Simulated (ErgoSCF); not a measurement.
# C2H2F (SMILES [H]/[C]=C\F) at UPBE/6-31++G(d,p) (spherical functions)

What is the vertical ionisation energy of C2H2F at UPBE/6-31++G** (spherical functions)? 

Program for the calculation: ErgoSCF 3.8.

2 further runs of the same task are left out: 2 set aside as unsound or not needed.

## 1. The structure to begin with

C2H2F has 5 atoms, charge 0, and is taken as a doublet. As SMILES, `[H]/[C]=C\F`. Geometry: relaxed at GFN2-xTB.

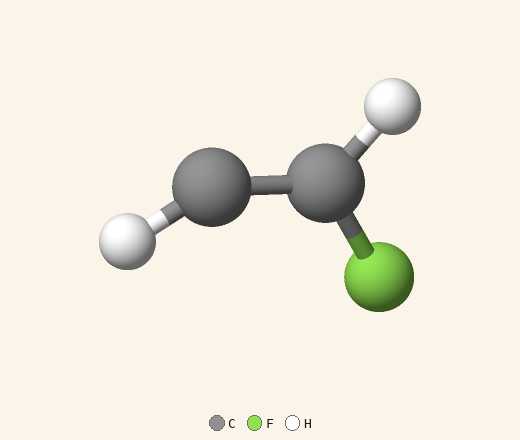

Viewed from a chosen angle; carbon grey, fluorine green, hydrogen white.

## 2. The energy at UPBE/6-31++G(d,p) (spherical functions)

input.ego reads:

```
# C2H2F
set_nthreads("env")
molecule_inline
C      0.27342447    -1.52257124     0.68729339
C     -0.46296400     0.69247124     0.01490994
F      0.60012033     2.07387994    -1.90533526
H      1.58668964    -2.99534819     0.34374118
H     -1.99728934     1.75156825     0.85937185
EOF
spin_polarization = 1
scf.max_number_of_iterations = 100
basis = "6-31++Gss"
XC.type = "Turbo"
tmpdir = "."
scf.output_mulliken_pop = 1
run "PBE"
```

On the command line:

```bash
$ ergo input.ego
```

The program printed:

```text
[...]
INDF Weighted mixed functional:
[...]
INSC Energy   1 =        -66.19959504093
[...]
INDE PURIFICATION CONVERGED after 40 iterations
[...]
INDE PURIFICATION CONVERGED after 29 iterations
[...]
INDE PURIFICATION CONVERGED after 34 iterations
[...]
INDE E(LUMO) - E(HOMO) <=          0.10462758188 =          2.84706155620 eV
[...]
INSC Energy  22 =       -176.94491597411  ( diff     -0.000000000029161 )
[...]
RESC CONVERGED after  22 iterations.
RESC FINAL ENERGY:       -176.94491597411
RESC FINAL <S2> =          0.75687751383
[...]
INSC SCF: dipole_moment_x [atomic units] =      -0.11209988
INSC SCF: dipole_moment_y [atomic units] =      -0.27458784
INSC SCF: dipole_moment_z [atomic units] =       0.28960872
[...]
```

Run time: 27 s. Hardware: 1 thread of Intel Xeon at 2.50GHz (Skylake/Cascade Lake), shared host.

## 3. The singlet cation

ergo.in reads:

```
set_nthreads(1)
molecule_inline
C    0.27342447  -1.52257124   0.68729339
C   -0.46296400   0.69247124   0.01490994
F    0.60012033   2.07387994  -1.90533526
H    1.58668964  -2.99534819   0.34374118
H   -1.99728934   1.75156825   0.85937185
EOF
charge = 1
XC.type = "Turbo"
scf.force_unrestricted = 1
tmpdir = "."
scf.output_mulliken_pop = 1
basis = "6-31++Gss"
scf.max_number_of_iterations = 100
run "PBE"
```

On the command line:

```bash
$ ergo < ergo.in
```

The program printed:

```text
[...]
INDF Weighted mixed functional:
[...]
INSC Energy   1 =        -64.20971390633
[...]
INDE PURIFICATION CONVERGED after 29 iterations
[...]
INDE PURIFICATION CONVERGED after 29 iterations
[...]
INDE PURIFICATION CONVERGED after 40 iterations
[...]
INDE E(LUMO) - E(HOMO) <=          0.02709758385 =          0.73736282413 eV
[...]
INSC Energy  20 =       -176.55252279244  ( diff     -0.000000000001251 )
[...]
RESC CONVERGED after  20 iterations.
RESC FINAL ENERGY:       -176.55252279244
RESC FINAL <S2> =          0.00000000000
[...]
INSC SCF: dipole_moment_x [atomic units] =      -0.12433712
INSC SCF: dipole_moment_y [atomic units] =      -0.75310626
INSC SCF: dipole_moment_z [atomic units] =       0.60288917
[...]
```

Run time: 27 s. Hardware: 1 thread of Intel Xeon at 2.50GHz (Skylake/Cascade Lake), shared host.

## 4. Summary of results

At UPBE/6-31++G** (spherical functions):

```
                                          quantity          value
                       doublet C2H2F: total energy  -176.94492 Eh
                      doublet C2H2F: dipole moment         1.05 D
                               doublet C2H2F: ⟨S²⟩          0.757
                      singlet cation: total energy  -176.55252 Eh
vertical ionisation energy (to the singlet cation)      10.678 eV
```

In words: The vertical ionisation energy comes to 10.68 eV (246 kcal/mol). Only the singlet of the ionised species was computed; a triplet could lie lower. Mulliken charges (singlet cation) run from -0.10 on F3 to +0.30 on C1; in a basis this large or diffuse they mean little.
